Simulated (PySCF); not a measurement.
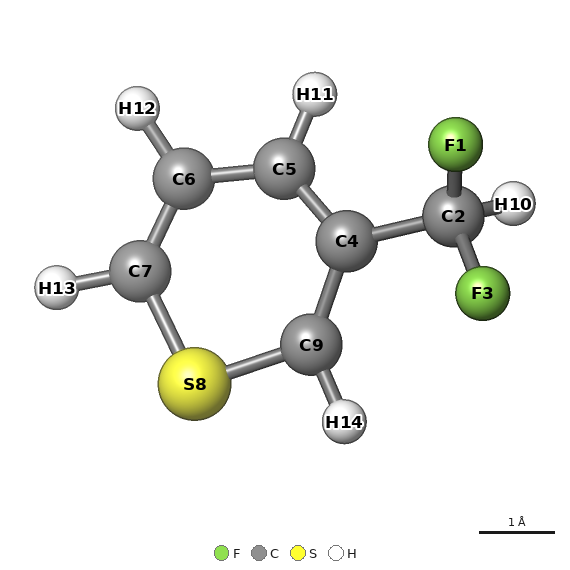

Atoms carry their numbers in the input. State: charge +1, singlet. Geometry: a frame of a GFN2-xTB molecular-dynamics simulation, not a minimum.

Q: How are the neighbours of atom 4 arranged?

A: C4 has 3 neighbours (C2 at 1.54, C5 at 1.41, C9 at 1.46 Å); the arrangement is trigonal planar.

Q: How are the neighbours of atom 7 arranged?

A: C7 has 3 neighbours (C6 at 1.37, S8 at 1.73, H13 at 1.15 Å); the arrangement is trigonal planar.

Q: How are the neighbours of atom 5 arranged?

A: C5 has 3 neighbours (C4 at 1.41, C6 at 1.39, H11 at 1.09 Å); the arrangement is trigonal planar.

Q: How are the neighbours of atom 9 arranged?

A: C9 has 3 neighbours (C4 at 1.46, S8 at 1.67, H14 at 1.13 Å); the arrangement is trigonal planar.

Q: What is the dihedral angle F3–C2–C4–C5?

A: 163° in size, that is anti.

Time and hardware: the PBE0/pcSseg-1 NMR shielding run behind this (14 atoms in its input) took 56 s of wall time on one thread (processor not recorded).
